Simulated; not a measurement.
**C4H8CuN2O4 (Cu(en)(ox)) (doublet): density, localisation and related maps**

Input

```
crystal:
  periodic: [false, false, false]
  atoms:
    - {symbol: Cu, position_ang: [-0.461575, -0.460685, -0.016470]}
    - {symbol: N, position_ang: [1.602645, -0.354132, -0.019302]}
    - {symbol: C, position_ang: [1.993998, 1.028564, -0.323628]}
    - {symbol: C, position_ang: [1.025233, 1.981986, 0.375895]}
    - {symbol: N, position_ang: [-0.349627, 1.602457, 0.025516]}
    - {symbol: H, position_ang: [1.942700, -0.661748, 0.895049]}
    - {symbol: H, position_ang: [1.950481, -1.035494, -0.696275]}
    - {symbol: H, position_ang: [3.034101, 1.262537, -0.035698]}
    - {symbol: H, position_ang: [1.921024, 1.166409, -1.415550]}
    - {symbol: H, position_ang: [1.134148, 1.880442, 1.468798]}
    - {symbol: H, position_ang: [1.269009, 3.028473, 0.121095]}
    - {symbol: H, position_ang: [-0.631607, 1.965000, -0.888429]}
    - {symbol: H, position_ang: [-1.048483, 1.935181, 0.692287]}
    - {symbol: O, position_ang: [-2.348241, -0.484639, 0.057923]}
    - {symbol: C, position_ang: [-2.820975, -1.710490, 0.022474]}
    - {symbol: O, position_ang: [-3.999027, -1.990443, 0.067477]}
    - {symbol: C, position_ang: [-1.719348, -2.815055, -0.084130]}
    - {symbol: O, position_ang: [-2.002764, -3.992006, -0.137771]}
    - {symbol: O, position_ang: [-0.491709, -2.346377, -0.109260]}
basis:
  gaussian: {orbitals: def2-TZVP, fitting: {mean_field: def2-universal-jkfit}, initial_orbitals: start.molden}
magnetization: {spin_polarized: true, initial_magnetization: 1}
hamiltonian: {xc: pbe0, dispersion: d4}
scf: {omitted_lower_state_checks: [starts]}
output: {orbitals: {seedname: orbitals}}
```

Command:

```sh
dft run in.yaml --threads 2 --pin off --events-out ev --progress --plain --max-ram 22528MiB --backend cuda --devices 0, --max-vram 18GiB
```

Geometry: r2SCAN-D4/def2-SVP.

These are results of UKS PBE0-D4/def2-TZVP, not measurements.

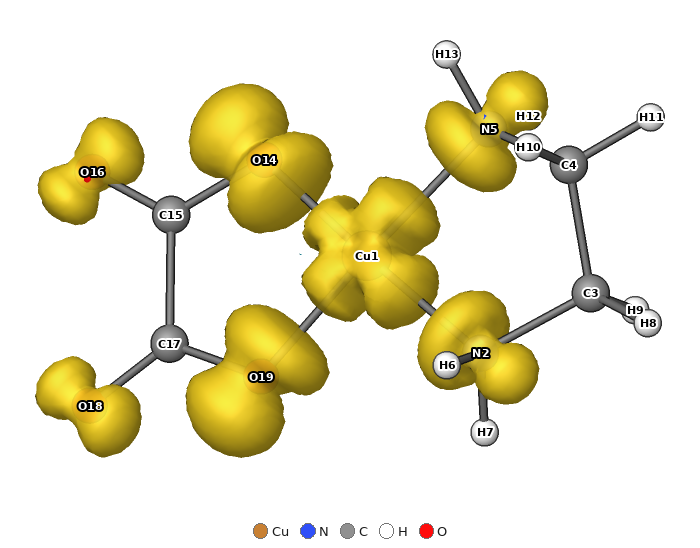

Figure 1. Isosurfaces of the spin density at +0.015 (yellow) and −0.015 e/Å³ (cyan), seen at a tilt.

> Which atoms carry the spin?

The unpaired spin (1 electron) lies mostly on Cu1 (about 0.5), O14 (about 0.2) and O19 (about 0.2), in electrons by Hirshfeld's partition.

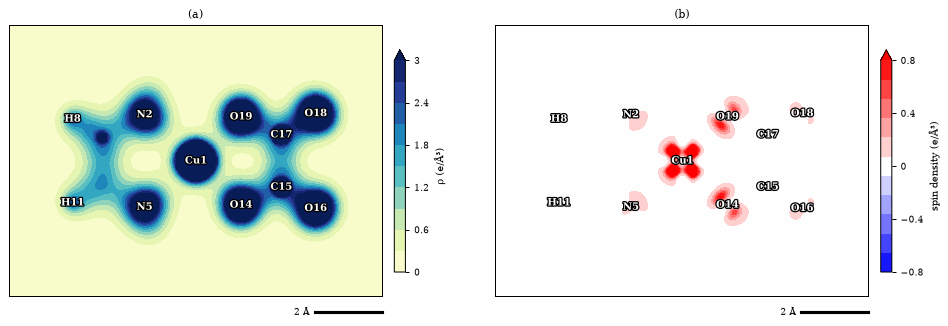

Figure 2. (a) total electron density; (b) spin density on the plane of atoms O14, C15 and O16.

> What do the fields say about this system?

The section cuts through Cu, N, H, O and C sites.
C–O (1.21 Å): ρ is about 3.4 e/Å³ halfway.
Cu–O (1.89 Å): ρ at the midpoint is about 0.7 e/Å³.
Cu–N (2.07 Å): ρ at the midpoint is about 0.51 e/Å³.
C–O (1.31 Å): ρ at the midpoint is about 2.6 e/Å³.

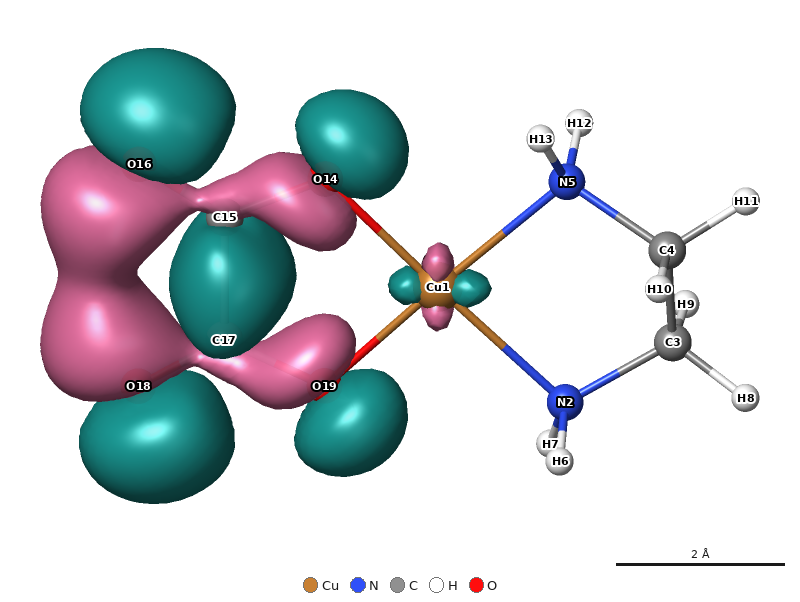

Figure 3. The HOMO (α) at ±0.08 Å⁻³ᐟ² (teal and pink are the two phases), seen at a tilt.

> Where does this orbital lie, and at what energy?

By Hirshfeld shares it lies mainly on O16 (about 30 %), O18 (about 30 %), C17 (about 10 %), C15 (about 10 %), O14 (about 10 %) and O19 (about 10 %); largely a combination of lone pairs on O16, O18, O14 and O19. Its energy is −6.06 eV.

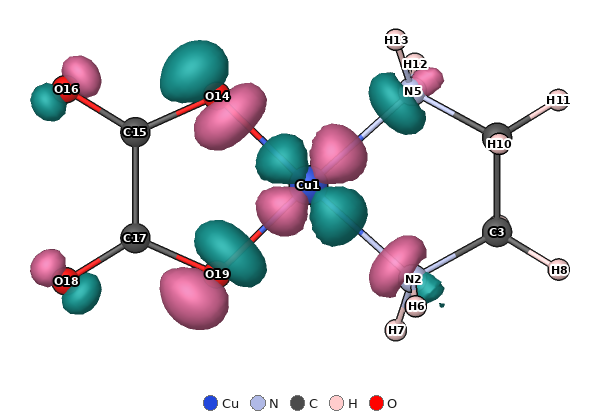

Figure 4. The LUMO (β) at ±0.15 Å⁻³ᐟ² (teal and pink are the two phases), seen across its widest extent.

> Describe this orbital and give its energy.

By Hirshfeld shares it lies mainly on Cu1 (about 50 %), O14 (about 15 %) and O19 (about 15 %). Its energy is −2.42 eV.

The PBE0-D4/def2-TZVP single point behind this (19 atoms in its input) needed 3 s of wall time on one NVIDIA H100 GPU, with 2 threads of AMD EPYC 7R13. The host and GPU were shared, and the program was a development build.
